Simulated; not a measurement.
**S on LaHg (110)**

The task, for LaHg: cut and relax a (110) slab, then find where and how strongly S adsorbs.

Computed with an electronic-structure code (DFT PBE, scalar-relativistic, plane waves, PAW, unless a step's input says otherwise).

2 further runs of the same task are left out: 2 set aside as unsound or not needed.

## 1. The starting structure

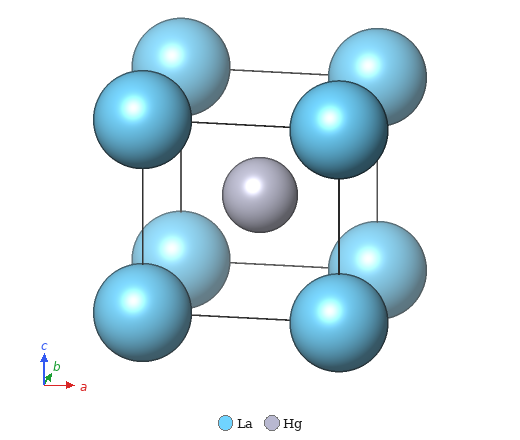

Start, viewed slightly off an axis; lanthanum blue, mercury light grey. Atoms on the faces are drawn again on the opposite ones.

Structure file:

```
CELL_PARAMETERS angstrom
3.91479 0.00000 0.00000
0.00000 3.91479 0.00000
0.00000 0.00000 3.91479
ATOMIC_POSITIONS crystal
La 0.00000 0.00000 0.00000
Hg 0.50000 0.50000 0.50000
```

This cell was relaxed beforehand with the same method: volume 30.00 Å³/atom, gap on the mesh none (metal).

## 2. The slab

Planes are indexed in the bulk's conventional cell (Pm-3m (No. 221)), a = 3.915 Å, b = 3.915 Å, c = 3.915 Å, α = 90.00°, β = 90.00°, γ = 90.00°.

A (110) slab, 5.5 Å thick as cut, with 17 Å of vacuum; its outer planes are LaHg (top) and LaHg (bottom).

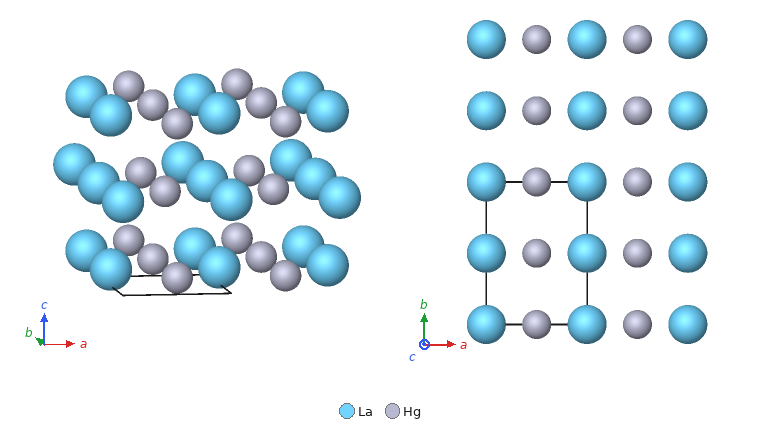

The slab as cut, seen from the side (left, normal up) and from above (right); lanthanum blue, mercury light grey. 2×2 surface cells are drawn, with atoms on the cell's edges repeated; the outline under the slab is one cell, and the vacuum is left out.

## 3. The clean surface, relaxed

input.yaml reads:

```yaml
crystal:
  lattice:
    - [3.9147911587, 0.0, 0.0]
    - [0.0, 5.5363507506, 0.0]
    - [0.0, 0.0, 22.5363507506]
  atoms:
    - { symbol: La, position: [0.0, 0.5, 0.3771684286] }
    - { symbol: Hg, position: [0.5, 0.0, 0.3771684286] }
    - { symbol: La, position: [0.0, 0.0, 0.5] }
    - { symbol: Hg, position: [0.5, 0.5, 0.5] }
    - { symbol: La, position: [0.0, 0.5, 0.6228315714] }
    - { symbol: Hg, position: [0.5, 0.0, 0.6228315714] }
basis:
  ecutwfc: 420
kpoints:
  mp_grid: { grid: [7, 5, 1] }
hamiltonian:
  xc: pbe
scf:
  occupations: { method: gaussian, width: 0.1 }
output:
  forces: true
  eigenvalues: true
relax:
  adjacent_minimum: "off"
  f_tol: 0.03
  max_steps: 70
  constraints: [{ sites: [0, 1] }]
efield:
  axis: 3
  dipole_correction: true
  ramp_width: 0.04
```

Run with:

```sh
$ dft run input.yaml --threads 4 --pin off --max-ram 7168MiB --backend cpu --events-out ev --progress --plain --runs-dir out
```

Standard output:

```text
Warning: RAYON_NUM_THREADS=4 ignored (pool sized by the plan → 4); use --threads N
Engine: dft, aarch64-unknown-linux-gnu
Pseudopotentials: kind: paw
Pseudopotential: La, paw, valence charge 11, recommended cutoff 420 eV (normal), La.paw
Pseudopotential: Hg, paw, valence charge 20, recommended cutoff 420 eV (normal), Hg.paw
Functional definition: PBE
  parameter kappa = 0.804
  parameter beta = 0.06672455060314922
  exchange = pbe_x(kappa = kappa, mu = beta*pi^2/3)
  correlation = pbe_c(beta = beta)
Crystal: 6 atoms, lattice volume = 488.445 Å³
Basis set: ecut = 420 eV, 9565 PW (Γ), exchange–correlation on 54×80×320 points (8 copies of the dense FFT grid, shifted against one another)
Bands: 56, of which v1, the nominal top of the filled ones, is band 47 counted from 1 (46 counted from 0)
Symmetry: 4 space group operations
k-points: 12 of 35
Non-local potential: La, projectors of the file, l = 0: 3, l = 1: 2, l = 2: 2, l = 3: 3
Non-local potential: Hg, projectors of the file, l = 0: 3, l = 1: 2, l = 2: 2, l = 3: 1
PAW form: soft (Blöchl's): semilocal exchange-correlation on the pseudo side does not see the compensation charge
PAW one-centre angular grid: La, 590 points (default); XC on 64 Gauss nodes
PAW one-centre angular grid: Hg, 590 points (default); XC on 64 Gauss nodes
Initial density: superposition of atomic densities (neutral atoms: chi_scale 0, normalization atom), corrected by the library's trained network
Initial wavefunctions: pseudopotential atomic-orbital guess
Functional: x = pbe(κ = 0.804, μ = 0.2195149727645171), c = pbe(β = 0.06672455060314922)
SCF iter   1: F=—  HF=-60191.844805 eV  |F-HF|=—  |Δ(HF+E_count)|=         —  Δρ=2.18e-3  dr2=5.54e-2  ethr=1.77e-3  p=0.000 e·Å  D=2.80e-14 V/Å  ΔV_dip=-0.00 eV  dr2_dipole=3.32e-9  V_vac-E_F(+/−)=3.11/3.11 eV  ⟨swp⟩=10.9  Hψ=3391  notcnv=0
efield: sawtooth ramp at fractional position 0.9800 (placed from the atoms, in the widest stretch of the axis that holds none; the zero of the levels goes with the place), width 0.0400; the density the first Hamiltonian is built on has a dipole p = 0.000 e·Å; the dipole correction subtracts the counter field D = 2.80e-14 V/Å, which shifts the + side's vacuum level by -0.00 eV against the − side's; the planar-averaged density in the ramp window peaks in size at 5.8e-6 e/Å³
preconditioner: auto → LDOS  [metal: Δε(μ)=0.041 eV  Ē_g=9.565 eV  σ=0.100 eV  W_gap=0.22  n_scr=78 (ndim 8)  ℏωp=13.3 eV  f_vac=0.565  D(μ)=6.93/eV (n_scr^D=28)  β→1.0]
SCF iter   2: F=—  HF=-60191.843392 eV  |F-HF|=—  |Δ(HF+E_count)|=   1.41e-3  Δρ=1.00e-3  dr2=1.52e-2  ethr=5.95e-5  p=-0.000 e·Å  D=-5.89e-6 V/Å  ΔV_dip=0.00 eV  dr2_dipole=5.14e-8  V_vac-E_F(+/−)=3.17/3.17 eV  ⟨swp⟩=3.9  Hψ=1472  notcnv=0  defer=26
SCF iter   3: F=—  HF=-60191.842231 eV  |F-HF|=—  |Δ(HF+E_count)|=   1.16e-3  Δρ=5.27e-4  dr2=2.87e-3  ethr=1.63e-5  p=-0.000 e·Å  D=-6.15e-6 V/Å  ΔV_dip=0.00 eV  dr2_dipole=4.11e-8  V_vac-E_F(+/−)=3.19/3.19 eV  ⟨swp⟩=3.2  Hψ=1270  notcnv=0  defer=17
SCF iter   4: F=—  HF=-60191.841806 eV  |F-HF|=—  |Δ(HF+E_count)|=   4.25e-4  Δρ=1.71e-4  dr2=3.43e-4  ethr=3.09e-6  p=-0.000 e·Å  D=-1.49e-6 V/Å  ΔV_dip=0.00 eV  dr2_dipole=1.44e-9  V_vac-E_F(+/−)=3.20/3.20 eV  ⟨swp⟩=2.0  Hψ=1135  notcnv=0  defer=16
SCF iter   5: F=—  HF=-60191.841769 eV  |F-HF|=—  |Δ(HF+E_count)|=   3.70e-5  Δρ=6.99e-5  dr2=2.95e-5  ethr=3.69e-7  p=-0.000 e·Å  D=-7.02e-7 V/Å  ΔV_dip=0.00 eV  dr2_dipole=9.34e-10  V_vac-E_F(+/−)=3.20/3.20 eV  ⟨swp⟩=2.5  Hψ=1023  notcnv=0  defer=16
SCF iter   6: F=-60191.841765 eV  HF=-60191.841767 eV  |F-HF|=1.13e-6  |Δ(HF+E_count)|=   2.00e-6  Δρ=2.07e-5  dr2=3.35e-6  ethr=2.42e-8  p=-0.000 e·Å  D=-3.14e-8 V/Å  ΔV_dip=0.00 eV  dr2_dipole=2.07e-12  V_vac-E_F(+/−)=3.21/3.21 eV  ⟨swp⟩=24.5  Hψ=4510  notcnv=0
the search or the solves at the SCF's close seem to have found levels that the self-consistency loop had missed (the run counts 1). By its estimate they hold under 1e-12 electrons; where the run keeps them, the occupations were computed again with them
SCF 1 converged in 6 iterations: F = -60191.841765 eV  dr2 = 3.35e-6
relax step   1: F+E_penalty+E_count = -60191.84176549 eV  Δ(F+E_penalty+E_count) = +0.000e0 eV  max|allowed force component| = 1.953e-1 eV/Å  Δτ_max = 0.0000 Å  (6 SCF iters, dr2 threshold 2.25e-5 eV, accepted)
Initial density: handed on by an earlier stage of this run
Initial wavefunctions: those handed on with the density
iter 1 solved again at ethr=4.93e-4 eV; its pass at ethr=3.10e-3 eV (dr2=4.58e-1 eV) is discarded
SCF iter   1: F=—  HF=-60191.902239 eV  |F-HF|=—  |Δ(HF+E_count)|=         —  Δρ=3.74e-3  dr2=4.48e-1  ethr=4.93e-4  p=-0.000 e·Å  D=-3.86e-6 V/Å  ΔV_dip=0.00 eV  dr2_dipole=9.22e-2  V_vac-E_F(+/−)=3.23/3.23 eV  ⟨swp⟩=1.2  Hψ=2404  notcnv=0  defer=27
efield: sawtooth ramp at fractional position 0.9800 (handed on by an earlier solve), width 0.0400; the density the first Hamiltonian is built on has a dipole p = -0.000 e·Å; the dipole correction subtracts the counter field D = -3.86e-6 V/Å, which shifts the + side's vacuum level by +0.00 eV against the − side's; the planar-averaged density in the ramp window peaks in size at 7.4e-6 e/Å³
preconditioner: auto → LDOS  [metal: Δε(μ)=0.053 eV  Ē_g=9.550 eV  σ=0.100 eV  W_gap=0.29  n_scr=78 (ndim 8)  ℏωp=13.3 eV  f_vac=0.574  D(μ)=6.68/eV (n_scr^D=24)  β→1.0]
SCF iter   2: F=—  HF=-60191.879641 eV  |F-HF|=—  |Δ(HF+E_count)|=   2.26e-2  Δρ=1.91e-3  dr2=3.38e-2  ethr=4.82e-4  p=0.008 e·Å  D=3.09e-3 V/Å  ΔV_dip=-0.07 eV  dr2_dipole=3.19e-6  V_vac-E_F(+/−)=3.12/3.19 eV  ⟨swp⟩=4.1  Hψ=1258  notcnv=0  defer=29
SCF iter   3: F=—  HF=-60191.873942 eV  |F-HF|=—  |Δ(HF+E_count)|=   5.70e-3  Δρ=7.85e-4  dr2=6.84e-3  ethr=3.63e-5  p=0.003 e·Å  D=1.27e-3 V/Å  ΔV_dip=-0.03 eV  dr2_dipole=1.77e-4  V_vac-E_F(+/−)=3.16/3.19 eV  ⟨swp⟩=2.3  Hψ=1267  notcnv=0  defer=30
SCF iter   4: F=—  HF=-60191.872696 eV  |F-HF|=—  |Δ(HF+E_count)|=   1.25e-3  Δρ=1.67e-4  dr2=3.85e-4  ethr=7.36e-6  p=0.001 e·Å  D=5.50e-4 V/Å  ΔV_dip=-0.01 eV  dr2_dipole=1.30e-5  V_vac-E_F(+/−)=3.17/3.18 eV  ⟨swp⟩=2.0  Hψ=995  notcnv=0  defer=31
SCF iter   5: F=—  HF=-60191.872486 eV  |F-HF|=—  |Δ(HF+E_count)|=   2.10e-4  Δρ=1.02e-4  dr2=9.94e-5  ethr=4.14e-7  p=-0.001 e·Å  D=-3.62e-4 V/Å  ΔV_dip=0.01 eV  dr2_dipole=5.63e-6  V_vac-E_F(+/−)=3.19/3.18 eV  ⟨swp⟩=2.8  Hψ=1237  notcnv=0  defer=35
SCF iter   6: F=—  HF=-60191.872481 eV  |F-HF|=—  |Δ(HF+E_count)|=   5.68e-6  Δρ=2.55e-5  dr2=4.81e-6  ethr=1.07e-7  p=-0.002 e·Å  D=-6.67e-4 V/Å  ΔV_dip=0.02 eV  dr2_dipole=4.74e-7  V_vac-E_F(+/−)=3.19/3.18 eV  ⟨swp⟩=2.1  Hψ=1143  notcnv=0  defer=36
SCF iter   7: F=-60191.872482 eV  HF=-60191.872482 eV  |F-HF|=1.39e-7  |Δ(HF+E_count)|=   1.44e-6  Δρ=9.93e-6  dr2=8.93e-7  ethr=2.56e-9  p=-0.002 e·Å  D=-7.68e-4 V/Å  ΔV_dip=0.02 eV  dr2_dipole=2.62e-9  V_vac-E_F(+/−)=3.19/3.18 eV  ⟨swp⟩=27.5  Hψ=4678  notcnv=0
SCF 2 converged in 7 iterations: F = -60191.872482 eV  dr2 = 8.93e-7
relax step   2: F+E_penalty+E_count = -60191.87248196 eV  Δ(F+E_penalty+E_count) = -3.072e-2 eV  max|allowed force component| = 4.397e-2 eV/Å  Δτ_max = 0.1719 Å  (7 SCF iters, dr2 threshold 2.38e-6 eV, accepted)
SCF iter   1: F=—  HF=-60191.874744 eV  |F-HF|=—  |Δ(HF+E_count)|=         —  Δρ=7.55e-4  dr2=2.43e-2  ethr=1.92e-4  p=-0.002 e·Å  D=-7.67e-4 V/Å  ΔV_dip=0.02 eV  dr2_dipole=7.59e-3  V_vac-E_F(+/−)=3.19/3.18 eV  ⟨swp⟩=3.3  Hψ=1108  notcnv=0  defer=38
efield: sawtooth ramp at fractional position 0.9800 (handed on by an earlier solve), width 0.0400; the density the first Hamiltonian is built on has a dipole p = -0.002 e·Å; the dipole correction subtracts the counter field D = -7.67e-4 V/Å, which shifts the + side's vacuum level by +0.02 eV against the − side's; the planar-averaged density in the ramp window peaks in size at 7.1e-6 e/Å³
preconditioner: auto → LDOS  [metal: Δε(μ)=0.019 eV  Ē_g=9.565 eV  σ=0.100 eV  W_gap=0.11  n_scr=78 (ndim 8)  ℏωp=13.3 eV  f_vac=0.574  D(μ)=6.78/eV (n_scr^D=24)  β→1.0]
SCF iter   2: F=—  HF=-60191.874045 eV  |F-HF|=—  |Δ(HF+E_count)|=   6.99e-4  Δρ=3.98e-4  dr2=1.55e-3  ethr=2.61e-5  p=0.001 e·Å  D=5.16e-4 V/Å  ΔV_dip=-0.01 eV  dr2_dipole=2.02e-4  V_vac-E_F(+/−)=3.16/3.18 eV  ⟨swp⟩=2.2  Hψ=1010  notcnv=0  defer=34
SCF iter   3: F=—  HF=-60191.873790 eV  |F-HF|=—  |Δ(HF+E_count)|=   2.56e-4  Δρ=1.47e-4  dr2=2.22e-4  ethr=1.67e-6  p=0.000 e·Å  D=1.57e-4 V/Å  ΔV_dip=-0.00 eV  dr2_dipole=4.18e-5  V_vac-E_F(+/−)=3.17/3.17 eV  ⟨swp⟩=2.0  Hψ=1115  notcnv=0  defer=34
SCF iter   4: F=—  HF=-60191.873759 eV  |F-HF|=—  |Δ(HF+E_count)|=   3.09e-5  Δρ=4.55e-5  dr2=3.01e-5  ethr=2.39e-7  p=0.000 e·Å  D=2.35e-5 V/Å  ΔV_dip=-0.00 eV  dr2_dipole=1.11e-6  V_vac-E_F(+/−)=3.17/3.17 eV  ⟨swp⟩=2.2  Hψ=1135  notcnv=0  defer=34
SCF iter   5: F=—  HF=-60191.873498 eV  |F-HF|=—  |Δ(HF+E_count)|=   2.61e-4  Δρ=2.92e-5  dr2=5.41e-6  ethr=3.24e-8  p=-0.000 e·Å  D=-1.08e-4 V/Å  ΔV_dip=0.00 eV  dr2_dipole=3.69e-7  V_vac-E_F(+/−)=3.17/3.17 eV  ⟨swp⟩=2.4  Hψ=1141  notcnv=0  defer=34
SCF iter   6: F=—  HF=-60191.873497 eV  |F-HF|=—  |Δ(HF+E_count)|=   9.13e-7  Δρ=6.75e-6  dr2=5.56e-7  ethr=5.82e-9  p=-0.000 e·Å  D=-1.26e-4 V/Å  ΔV_dip=0.00 eV  dr2_dipole=1.39e-7  V_vac-E_F(+/−)=3.17/3.17 eV  ⟨swp⟩=2.0  Hψ=1191  notcnv=0  defer=34
SCF iter   7: F=-60191.873497 eV  HF=-60191.873497 eV  |F-HF|=1.12e-8  |Δ(HF+E_count)|=   1.43e-7  Δρ=2.71e-6  dr2=5.52e-8  ethr=1.08e-10  p=-0.000 e·Å  D=-1.22e-4 V/Å  ΔV_dip=0.00 eV  dr2_dipole=6.68e-10  V_vac-E_F(+/−)=3.17/3.17 eV  ⟨swp⟩=29.8  Hψ=4423  notcnv=0
the search or the solves at the SCF's close seem to have found levels that the self-consistency loop had missed (the run counts 1). By its estimate they hold under 1e-12 electrons; where the run keeps them, the occupations were computed again with them
SCF 3 converged in 7 iterations: F = -60191.873497 eV  dr2 = 5.52e-8
relax step   3: F+E_penalty+E_count = -60191.87349734 eV  Δ(F+E_penalty+E_count) = -1.015e-3 eV  max|allowed force component| = 7.020e-3 eV/Å  Δτ_max = 0.0406 Å  (7 SCF iters, accepted)
SCF converged after 7 iterations
Free energy (F): -60191.873497 eV
Harris-Foulkes:  -60191.873497 eV  (|F-HF|=1.12e-8)
Internal energy: -60191.839485 eV  (E = F + TS)
E sigma→0 (E₀):  -60191.856491 eV
Entropy (-TS):   -0.034012 eV (-5.669 meV/atom)
Fermi energy:    2.860034 eV
Dipole field:    D = -0.000099 V/Å  (p = -0.000268 e·Å, saw-weighted, corrected)
Work function:   Φ+ = 3.1725 eV   Φ− = 3.1703 eV
Levels:          The Fermi level and band energies are counted from a zero that moves with the ramp; work functions are not
--- Per-component energies (eV) ---
  E_band       = -2325.059012
  E_kinetic    = 2384.089604
  E_local      = -68725.957686  (includes V_loc(G=0)·N_el)
  E_nonlocal   = 497.400885
  E_hartree    = 33130.315788
  E_xc         = -1078.498142
  E_vxc        = -1228.387861  (∫ρ·V_xc dr)
  E_paw        = -46080.061877  (= ΣΔE_a)
  E_vpaw       = -1512.841255  (= ΣTr[D̂ρ^β])
  E_aug_tail   = 0.002775  (compensation charges beyond the density's cutoff)
  E_efield     = 0.000000  (sawtooth field / dipole correction)
  E_vefield    = -0.000872  (∫n·V_field dr)
  E_ewald      = 19680.869167
  E_smearing   = -0.034012  (= −TS)
  E_closure    = 0.000000  (closes the sum)
  Σ components = -60191.873497   (vs F -60191.873497, Δ=0.00e0)
--- Forces (eV/Å), atoms counted from 1 ---
  atom   1  La     0.00000000     0.00000000    -0.01579347
  atom   2  Hg     0.00000000     0.00000000     0.00694023
  atom   3  La     0.00000000     0.00000000    -0.00021130
  atom   4  Hg     0.00000000     0.00000000     0.00680049
  atom   5  La     0.00000000     0.00000000     0.00701967
  atom   6  Hg     0.00000000     0.00000000    -0.00469473
  max |Σ_I F_I| component: 6.09e-5 eV/Å
--- Band table (eV; the first three rows and the last of 12) ---
  k-point 0: bands = ["-112.3598", "-112.3233", "-112.3228", "-60.7870", "-60.7708", "-60.7695", "-60.7555", "-60.7552", "-60.7333", "-60.7332", "-60.7327", "-60.7326", "-30.6564", "-30.6526", "-30.2696", "-14.4832", "-14.4426", "-14.4147", "-14.3282", "-14.0310", "-14.0293", "-13.9856", "-13.9152", "-13.7463", "-4.4907", "-4.4585", "-4.4410", "-4.3755", "-4.3471", "-4.3284", "-4.2671", "-4.2541", "-4.2302", "-4.1675", "-4.1652", "-4.1595", "-4.0906", "-4.0564", "-3.9149", "-3.5404", "-2.4018", "-1.7782", "2.2513", "2.3337", "2.7946", "2.8827", "3.0298", "3.1366", "3.4975", "3.6079", "3.6970", "3.7634", "3.9021", "3.9320", "3.9521", "3.9575"]
  k-point 1: bands = ["-112.3598", "-112.3233", "-112.3228", "-60.7870", "-60.7708", "-60.7695", "-60.7555", "-60.7552", "-60.7333", "-60.7332", "-60.7327", "-60.7326", "-30.6552", "-30.6522", "-30.2703", "-14.5043", "-14.4838", "-14.3766", "-14.3702", "-14.0316", "-14.0308", "-13.9560", "-13.9211", "-13.7510", "-4.4718", "-4.4301", "-4.3884", "-4.3593", "-4.3113", "-4.2811", "-4.2572", "-4.2090", "-4.1955", "-4.1528", "-4.1489", "-4.1402", "-4.1013", "-4.0550", "-3.9612", "-3.2829", "-2.1792", "-1.7096", "1.6308", "1.7606", "2.6465", "2.7835", "3.1255", "3.2129", "3.3241", "3.5896", "3.7631", "3.8034", "3.8659", "3.9066", "3.9084", "3.9545"]
  k-point 2: bands = ["-112.3598", "-112.3233", "-112.3228", "-60.7870", "-60.7708", "-60.7695", "-60.7555", "-60.7552", "-60.7333", "-60.7332", "-60.7327", "-60.7326", "-30.6533", "-30.6515", "-30.2715", "-14.5537", "-14.5001", "-14.4097", "-14.3694", "-14.0350", "-14.0308", "-13.9260", "-13.9215", "-13.7587", "-4.4403", "-4.3871", "-4.3458", "-4.2734", "-4.2359", "-4.2110", "-4.1916", "-4.1686", "-4.1425", "-4.1393", "-4.1304", "-4.1232", "-4.1227", "-4.0751", "-4.0521", "-2.5674", "-1.8344", "-1.6477", "0.7655", "1.0881", "1.9801", "2.7737", "2.8603", "2.9821", "3.4722", "3.6119", "3.6759", "3.7898", "3.8626", "3.8705", "3.9559", "3.9665"]
  k-point 11: bands = ["-112.3598", "-112.3233", "-112.3228", "-60.7869", "-60.7717", "-60.7694", "-60.7554", "-60.7551", "-60.7341", "-60.7335", "-60.7332", "-60.7327", "-30.6176", "-30.6162", "-30.2342", "-14.5167", "-14.5020", "-14.4613", "-14.4115", "-14.3582", "-14.2888", "-14.2601", "-13.8675", "-13.8567", "-4.4263", "-4.4011", "-4.3747", "-4.3551", "-4.3469", "-4.2791", "-4.2775", "-4.2538", "-4.2501", "-4.2304", "-4.1455", "-4.1270", "-3.9647", "-3.8928", "-3.8776", "-1.7762", "-1.5940", "-1.3943", "1.9793", "2.1948", "2.2627", "2.7913", "3.0316", "3.3957", "3.4432", "3.6363", "3.6634", "3.8103", "3.8623", "3.8808", "3.9319", "3.9554"]
--- Relaxed structure (3 steps of the walk, 3 accepted, 0 SCFs on fresh bases) ---
  F+E_penalty+E_count = -60191.87349734 eV   max|allowed force component| = 7.020e-3 eV/Å
  atoms:
    - { symbol: La, position: [0.0, 0.5, 0.3771684286] }
    - { symbol: Hg, position: [0.5, 0.0, 0.3771684286] }
    - { symbol: La, position: [0.0, 0.0, 0.49589317987888193] }
    - { symbol: Hg, position: [0.5, 0.5, 0.49567414684204186] }
    - { symbol: La, position: [0.0, 0.5, 0.6145182279584477] }
    - { symbol: Hg, position: [0.5, 0.0, 0.6145314362013944] }
```

It took 29 s on 4 threads of Arm Neoverse V2, shared host; peak memory 1.1 GiB.

Step by step:

| step | energy from step 1 (eV/cell) | largest force component (eV/Å) |
| --- | --- | --- |
| 1 | 0.0000 | 0.1953 |
| 2 | -0.0307 | 0.0440 |
| 3 | -0.0317 | 0.0070 |

Step 1 is the start.

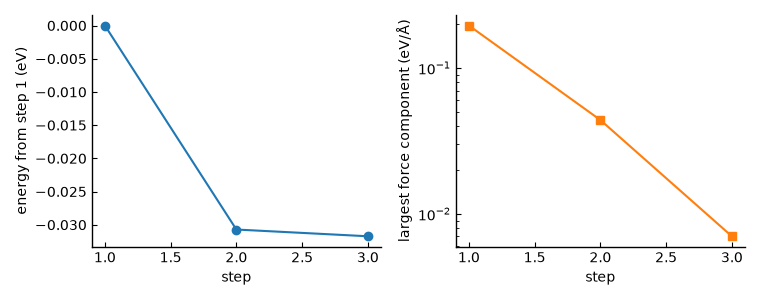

Energy and largest force along the relaxation.

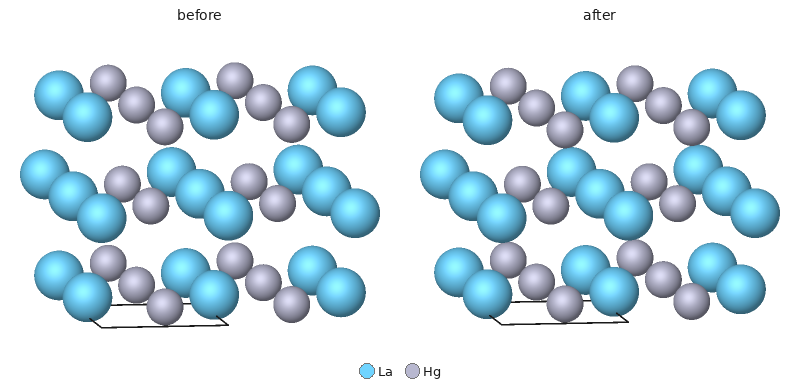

The structure before (left) and after (right) the relaxation, drawn at the same scale.

The cell repeats along c, and a dipole correction in the vacuum removes the field between the copies.

Atoms 1, 2, counted from 1, stay fixed.

This gives work function 3.17 eV.

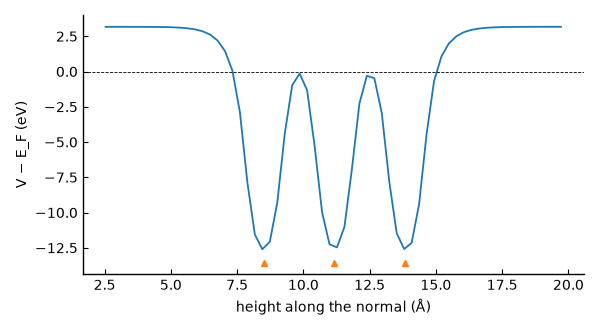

Plane-averaged electrostatic potential energy of an electron across the slab, counted from the Fermi level; triangles mark the atomic planes. The flat parts are the vacuum levels.

(Part 1 of 4 ends here.)
